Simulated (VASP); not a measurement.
# The low-index faces of Os, part 3 of 5

Which face of Os is cheapest, and which holds its electrons hardest?

VASP 6.6.1; PBEsol; plane waves and PAW (Os).

So far. Step 3 (The bulk reference, job self-consistent run, k-mesh …): The run ends at a pressure of -1.47 GPa. Step 4 (Surface relaxation, 8 atoms, face Os(0001)): The run ended after 9 ionic steps, 0.094 eV below its first step, once the forces on the free atoms met EDIFFG = -0.03.

## 5. Vacuum level and density of states, 8 atoms, face Os(0001)

A static run writes the electrostatic potential without exchange and correlation (LVHAR), which is flat in the vacuum and gives the level to count from. The dipole correction cancels the field that unlike faces would set up across the vacuum.

INCAR reads:

```
SYSTEM = Os
PREC = Normal
ENCUT = 320
EDIFF = 1E-06
NELM = 120
ISMEAR = 1
SIGMA = 0.15
LREAL = .FALSE.
ALGO = Fast
GGA = PS
NBANDS = 40
LASPH = .TRUE.
LORBIT = 11
LWAVE = .FALSE.
LCHARG = .TRUE.
KPAR = 4
IDIPOL = 3
LDIPOL = .TRUE.
DIPOL = 0.5 0.5 0.5
LVHAR = .TRUE.
LVACPOTAV = .TRUE.
NEDOS = 1500
```

POSCAR reads:

```
Os
1.0
    2.7290302526      0.0000000000      0.0000000000
    1.3645151263      2.3634095264      0.0000000000
    0.0000000000      0.0000000000     30.0890956741
Os
8
Direct
    0.6666666700      0.6666666700      0.2514478242
    0.0000000000      0.0000000000      0.3203617537
    0.6666666700      0.6666666700      0.3921434656
    0.0000000000      0.0000000000      0.4643818869
    0.6666666700      0.6666666700      0.5356181131
    0.0000000000      0.0000000000      0.6078565344
    0.6666666700      0.6666666700      0.6796382463
    0.0000000000      0.0000000000      0.7485521758
```

KPOINTS reads:

```
Automatic mesh
0
Gamma
15 15 1
0 0 0
```

PAW data sets: Os (PBE family, release 64).

The run is started by

```
> mpirun -np 4 vasp_std
```

The program printed:

```text
[... set-up lines as in an earlier step ...]
 entering main loop
       N       E                     dE             d eps       ncg     rms          rms(c)
DAV:   1     0.338128827640E+03    0.33813E+03   -0.22364E+04  2200   0.978E+02
DAV:   2    -0.631397693251E+02   -0.40127E+03   -0.37479E+03  2544   0.387E+02
DAV:   3    -0.990464043066E+02   -0.35907E+02   -0.33775E+02  2880   0.889E+01
DAV:   4    -0.101348983256E+03   -0.23026E+01   -0.22389E+01  3032   0.212E+01
DAV:   5    -0.101454544580E+03   -0.10556E+00   -0.10302E+00  3104   0.353E+00    0.497E+01
RMM:   6    -0.969151900594E+02    0.45394E+01   -0.59607E+00  2308   0.125E+01    0.199E+01
RMM:   7    -0.148043404610E+03   -0.51128E+02   -0.90335E+01  3802   0.280E+01    0.473E+01
RMM:   8    -0.959081141545E+02    0.52135E+02   -0.20893E+01  3168   0.166E+01    0.601E+00
RMM:   9    -0.951974989222E+02    0.71062E+00   -0.58875E+00  3011   0.682E+00    0.244E+00
RMM:  10    -0.952103757729E+02   -0.12877E-01   -0.93780E-01  2907   0.334E+00    0.185E+00
RMM:  11    -0.952192808408E+02   -0.89051E-02   -0.20083E-01  3189   0.142E+00    0.140E+00
RMM:  12    -0.952197775194E+02   -0.49668E-03   -0.38301E-02  2609   0.857E-01    0.100E+00
RMM:  13    -0.952120015715E+02    0.77759E-02   -0.25287E-02  2712   0.554E-01    0.555E-01
RMM:  14    -0.952092088379E+02    0.27927E-02   -0.93544E-03  2947   0.356E-01    0.383E-01
RMM:  15    -0.952063897441E+02    0.28191E-02   -0.81807E-03  3016   0.229E-01    0.223E-01
RMM:  16    -0.952061552808E+02    0.23446E-03   -0.20113E-03  3301   0.119E-01    0.185E-01
RMM:  17    -0.952057754692E+02    0.37981E-03   -0.90181E-04  2910   0.758E-02    0.108E-01
RMM:  18    -0.952056342497E+02    0.14122E-03   -0.75253E-04  3031   0.601E-02    0.460E-02
RMM:  19    -0.952056290900E+02    0.51597E-05   -0.21042E-04  3057   0.380E-02    0.371E-02
RMM:  20    -0.952056364477E+02   -0.73577E-05   -0.70882E-05  3017   0.201E-02    0.269E-02
RMM:  21    -0.952056456137E+02   -0.91660E-05   -0.18421E-05  2234   0.111E-02    0.154E-02
RMM:  22    -0.952056561619E+02   -0.10548E-04   -0.77271E-06  1826   0.686E-03    0.102E-02
RMM:  23    -0.952056614220E+02   -0.52602E-05   -0.46992E-06  1602   0.454E-03    0.612E-03
RMM:  24    -0.952056696706E+02   -0.82486E-05   -0.37636E-06  1706   0.525E-03    0.481E-03
RMM:  25    -0.952056752876E+02   -0.56169E-05   -0.11472E-06  1356   0.404E-03    0.447E-03
RMM:  26    -0.952056768980E+02   -0.16105E-05   -0.58787E-07  1143   0.230E-03    0.406E-03
RMM:  27    -0.952056783987E+02   -0.15006E-05   -0.41391E-07  1264   0.242E-03    0.302E-03
RMM:  28    -0.952056796846E+02   -0.12859E-05   -0.33168E-07  1004   0.191E-03    0.189E-03
RMM:  29    -0.952056800676E+02   -0.38305E-06   -0.16668E-07   792   0.150E-03
 -----------------------------------------------------------------------------
|                                                                             |
|           W    W    AA    RRRRR   N    N  II  N    N   GGGG   !!!           |
|           W    W   A  A   R    R  NN   N  II  NN   N  G    G  !!!           |
|           W    W  A    A  R    R  N N  N  II  N N  N  G       !!!           |
|           W WW W  AAAAAA  RRRRR   N  N N  II  N  N N  G  GGG   !            |
|           WW  WW  A    A  R   R   N   NN  II  N   NN  G    G                |
|           W    W  A    A  R    R  N    N  II  N    N   GGGG   !!!           |
|                                                                             |
|     Did not find any points to average over, which means that no vacuum     |
|     field-free region was found. Please increase the size of  your cell     |
|     in the dimension of the dipole correction to obtain accurate            |
|     workfunction values.                                                    |
|                                                                             |
 -----------------------------------------------------------------------------

   1 F= -.95205680E+02 E0= -.95205879E+02  d E =0.598014E-03
```

It took 19 s on 4 MPI ranks of Intel Xeon 6975P-C (Granite Rapids), shared host; peak memory 0.76 GiB; 72 s of CPU time.

Parts of OUTCAR (step 5):

```text
   NELECT =      64.0000    total number of electrons

 dipolmoment           0.000000      0.000000      0.000000 electrons x Angstroem

 E-fermi :   3.1034

 k-point     1 :       0.0000    0.0000    0.0000
  band No.  band energies     occupation
    ...
     34       2.3238      2.00000
     35       2.3238      2.00000
     36       2.9922      1.94693
     37       2.9922      1.94693
     38       3.1208      0.80497
     39       3.4079     -0.01450
     40       3.7568     -0.00000

  Total       -5.4113293     -5.4113293     -1.0398009     -0.0000000      0.0000000      0.0000000
  in kB      -44.6743334    -44.6743334     -8.5842884     -0.0000000      0.0000000      0.0000000
  external PRESSURE =     -32.6443184 kB  Pullay stress =       0.0000000 kB

 POSITION                                       TOTAL-FORCE (eV/Angst)
 -----------------------------------------------------------------------------------
      2.72903      1.57561      7.56584        -0.000000     -0.000000      0.016369
      0.00000      0.00000      9.63940        -0.000000      0.000000     -0.009638
      2.72903      1.57561     11.79924        -0.000000     -0.000000      0.025340
      0.00000      0.00000     13.97283        -0.000000     -0.000000      0.007048
      2.72903      1.57561     16.11626         0.000000      0.000000     -0.007048
      0.00000      0.00000     18.28985         0.000000      0.000000     -0.025340
      2.72903      1.57561     20.44970         0.000000      0.000000      0.009638
      0.00000      0.00000     22.52326         0.000000      0.000000     -0.016369
 -----------------------------------------------------------------------------------
    total drift:                               -0.000003     -0.000002     -0.000000

  FREE ENERGIE OF THE ION-ELECTRON SYSTEM (eV)
  ---------------------------------------------------
  free  energy   TOTEN  =       -95.2056800676 eV

  energy  without entropy=      -95.2062780812  energy(sigma->0) =      -95.20587941

 vacuum level on the upper side and lower side of the slab         8.520         8.520

[... 8 parts as in an earlier step ...]

[... 9 further parts left out ...]
```

This step gave:

```yaml
electronic_cycles: 29
free_energy_toten: -95.2057 eV
energy_at_zero_smearing: -95.2059 eV
dipole_moment: 0, 0, 0 e·Å
vacuum_levels: 8.52, 8.52 eV
work_functions_of_the_upper_and_lower_face: 5.417, 5.417 eV
```

The planar average of the electrostatic potential oscillates, so the rows of the table below give means over windows of 2.15 Å about each position, cut where the curve ends. Its maxima inside the range that stand out by 2 % of the span (Å: eV): 8.6: -3.73, 10.7: -2.92, 12.9: -2.68, 15.0: -2.97, 17.2: -2.68, 19.3: -2.92, 21.5: -3.73. Its minima: 7.6: -14.9, 9.7: -15.6, 11.8: -15.4, 14.0: -15.4, 16.1: -15.4, 18.3: -15.4, 20.4: -15.6, 22.5: -14.9.

Zero at the Fermi level. The planar average of the electrostatic potential by height; means over each step:

| height (Å) | planar average of the electrostatic potential (eV) |
| --- | --- |
| 1.07 | 5.42 |
| 3.22 | 5.42 |
| 5.37 | 4.64 |
| 7.52 | -8.76 |
| 9.67 | -9.67 |
| 11.82 | -9.37 |
| 13.97 | -9.40 |
| 16.12 | -9.40 |
| 18.27 | -9.37 |
| 20.42 | -9.67 |
| 22.57 | -8.73 |
| 24.72 | 4.66 |
| 26.87 | 5.42 |
| 29.02 | 5.42 |

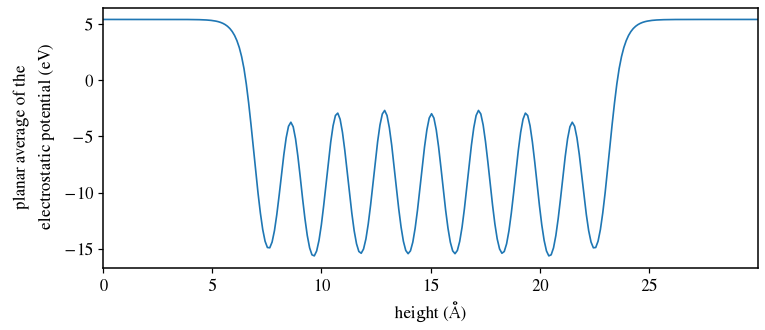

Planar average of the electrostatic potential, plotted against height.

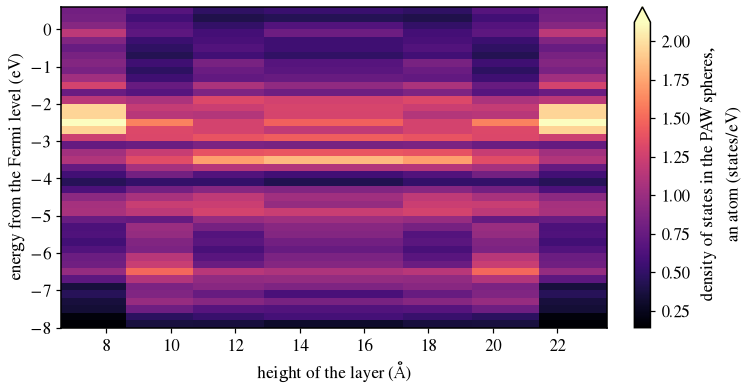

Density of states in the PAW spheres, an atom over height of the layer and energy from the Fermi level.

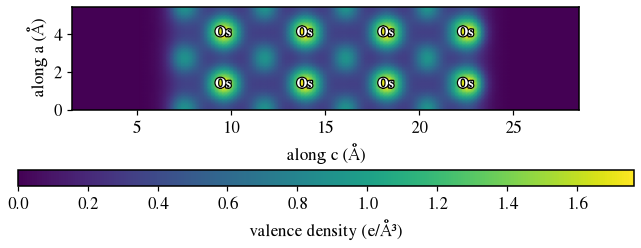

Valence density in the ca plane at fractional y = 0.000, with atoms of Os within 0.2 Å of it. It is the smooth field of the valence electrons, not physical close to the nuclei. The map starts off the cell's origin, so that atoms lie inside it. The far vacuum is left out of the map.

The map of layer states is cut here 0.5 eV above the Fermi level, so it leaves out the states above that.

The vacuum level lies 5.42 eV above the Fermi level at the upper face; both faces agree, as the slab has next to no dipole.

The program found no field-free point at its default tolerance, but its printed level agrees with the flat part of the planar average.

On this mesh the fine structure of the density of states is sampling noise, and high empty states may be cut by the number of bands.

(Continued in part 4 of 5.)

[Lines on the potential files, build, host, timing and source positions are cut from VASP's logs without a mark.]

[Logs are printed without paths, hosts, clocks, repeated set-up lines and the standing remarks that a program may print on its own settings, such as how far it seeks lower states.]

[Hosts, paths, dates, database ids (printed as entryN), source tags and the programs' standing remarks are cut or masked in the printed files.]

[Runs that stopped without an error message from VASP are left out.]

[In band tables of VASP the shares of atoms and orbitals are scaled to a sum of 1 inside the atoms' spheres.]
